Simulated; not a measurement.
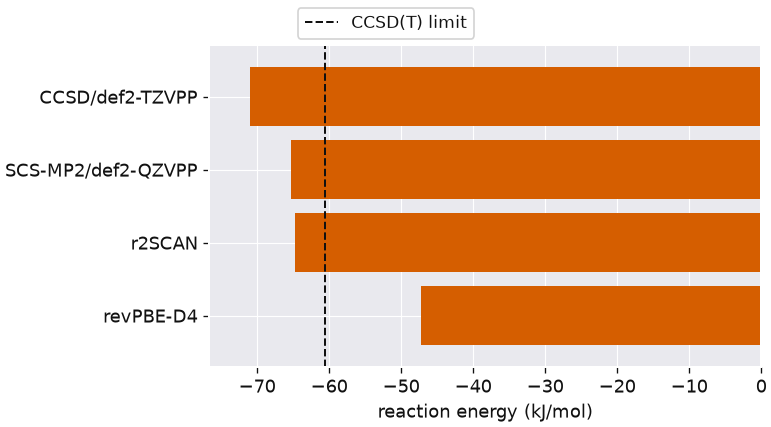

Electronic reaction energy of SiBrF₃ (F[Si](F)(F)Br) + HF (F) → SiF₄ (F[Si](F)(F)F) + HBr (Br) (SMILES in brackets) at several levels (functionals in def2-TZVPP unless a basis is named), isolated molecules at PBE0-D4 triple-zeta geometries, minima by their frequencies, no zero-point or thermal terms. The line is frozen-core CCSD(T) at the basis limit (MP2 extrapolated from triple and quadruple zeta, plus CCSD(T) less MP2 in a smaller set). No dispersion term is added to r2SCAN. The distance of CCSD/def2-TZVPP and SCS-MP2/def2-QZVPP to the limit includes basis error. The limit lies 7.2 kJ/mol from CCSD(T)/def2-TZVPP, so the line itself is uncertain by a part of that.

What range do the values span, the line included?

Answer. From −71.0 kJ/mol (CCSD/def2-TZVPP) to −47.3 kJ/mol (revPBE-D4).

Give the values.

Answer.
| level | kJ/mol | less CCSD(T) limit |
| --- | --- | --- |
| CCSD/def2-TZVPP | −71.0 | −10.3 |
| SCS-MP2/def2-QZVPP | −65.4 | −4.7 |
| r2SCAN | −64.7 | −4.1 |
| revPBE-D4 | −47.3 | 13.4 |
| CCSD(T) limit | −60.6 | 0.0 |

Caveats: no scalar relativity up to krypton; outer-core shells are correlated without core-valence functions, which makes the correlated values less sure.
